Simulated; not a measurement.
**BrFGeHNO: density, localisation and related maps**

Input

```
crystal:
  periodic: [false, false, false]
  atoms:
    - symbol: Br
      position_ang: [-2.797514, 0.227668, 0.229937]
    - symbol: F
      position_ang: [-1.788800, -1.707238, 2.605919]
    - symbol: Ge
      position_ang: [-1.682361, 0.059746, 2.441084]
    - symbol: "N"
      position_ang: [-0.103062, -0.493012, 0.947998]
    - symbol: O
      position_ang: [0.871859, 0.072339, 0.534884]
    - symbol: H
      position_ang: [-0.321477, -1.392557, 0.444283]
basis:
  gaussian: {orbitals: def2-TZVPD}
hamiltonian: {xc: {name: PBE0}}
output: {forces: true, orbitals: {seedname: orbitals}}
```

Launched as:

```sh
dft run input.yaml --threads 2 --pin off --max-ram 4350MiB --events-out events.jsonl --progress --plain --runs-dir runs
```

Geometry: B3LYP/6-31G*.

These are results of isolated molecule in a Gaussian basis; Kohn-Sham density functional theory, functional PBE0, not measurements.

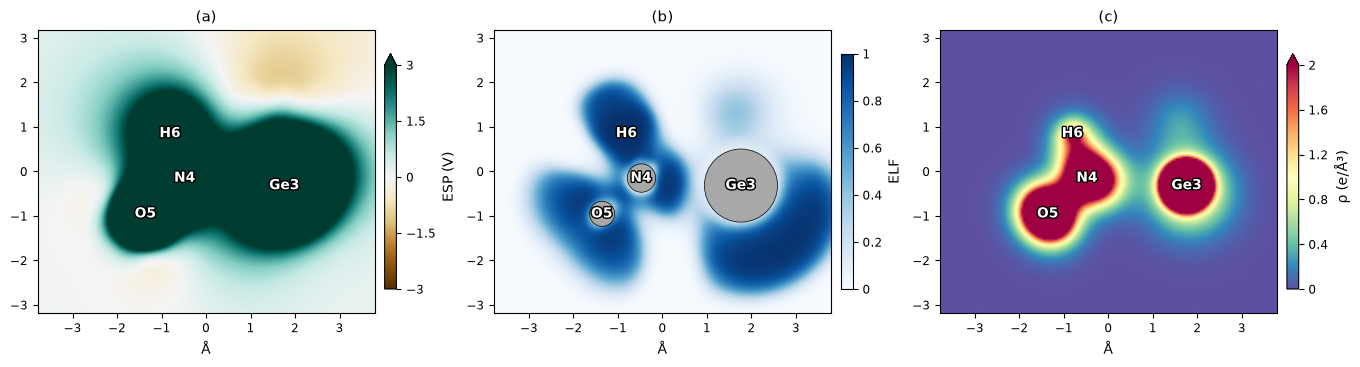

Figure 1. (a) molecular electrostatic potential; (b) ELF; (c) electron density on the plane of atoms Ge3, N4 and H6. Grey discs cover the atomic cores in the ELF map.

> Describe what can be read from this map.

The plane passes through Ge, N, O and H nuclei.
N–O (1.20 Å): ρ at the midpoint is about 3.7 e/Å³; the ELF peaks at about 0.85 between the atoms: localised, covalent bonding.
Ge–N (2.24 Å): ρ is about 0.43 e/Å³ halfway; the ELF peaks at about 0.95 in the valence shell of N, 0.6 Å from its nucleus, and is about 0.45 at the midpoint.
N–H (1.05 Å): ρ at the midpoint is about 2.9 e/Å³; the ELF climbs to about 1 towards the hydrogen, as it does in any bond to H; a covalent bond by its length.
The ELF also peaks beside O5, away from the bonds: lone-pair regions.
In this plane, outside the dense part of the molecule, the potential is most negative (−1.0 V) near F2, which lies off the plane.

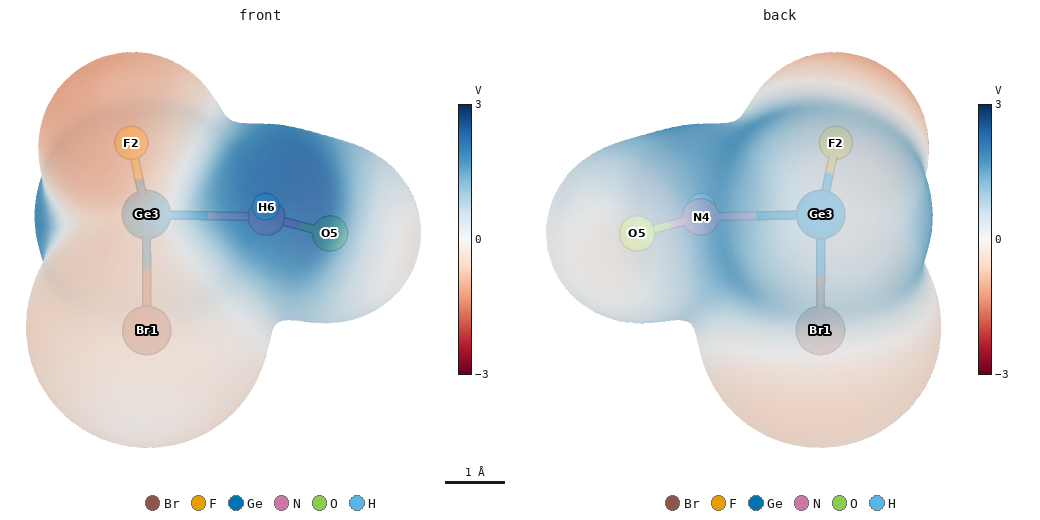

Figure 2. The electrostatic potential painted on the density surface at 0.002 e/bohr³, seen from the front and from behind; the colour scale runs from red (negative) to blue (positive).

> Which sites attract a positive test charge, and which a negative one?

A positive charge is drawn to the negative regions and a negative charge to the positive ones. The most negative region (about −1.2 V, or −28 kcal/mol for a unit charge) lies over F2, the most positive (about +2.4 V, or +55 kcal/mol for a unit charge) over H6.

> How polar is the molecule by this calculation?

Its dipole moment is 1.98 D.

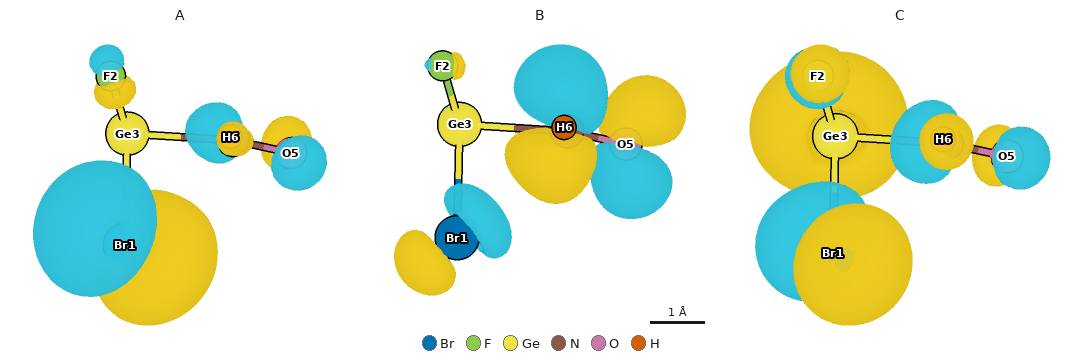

Figure 3. Three frontier orbitals at ±0.1 Å⁻³ᐟ² (yellow and cyan are the two phases), in no order.

> Which picture is the HOMO−1, the HOMO and the LUMO?

A is the HOMO−1 (−8.33 eV). Its weight (Hirshfeld) is mainly on Br1 (about 85 %); largely a lone pair of Br1. C is the HOMO (−7.84 eV). By Hirshfeld shares it lies mainly on Ge3 (about 40 %), Br1 (about 40 %), N4 (about 5 %) and F2 (about 5 %). B is the LUMO (−4.20 eV). Its weight (Hirshfeld) is mainly on N4 (about 45 %), O5 (about 40 %) and Br1 (about 10 %); π-antibonding (π*) across N4–O5.

> What is the HOMO–LUMO gap?

3.64 eV between the orbital energies.

The run behind this (6 atoms in its input) took 16 s (wall time) on 2 threads of Arm Neoverse V1. The host was shared, so the time is rough. The program was a development build.
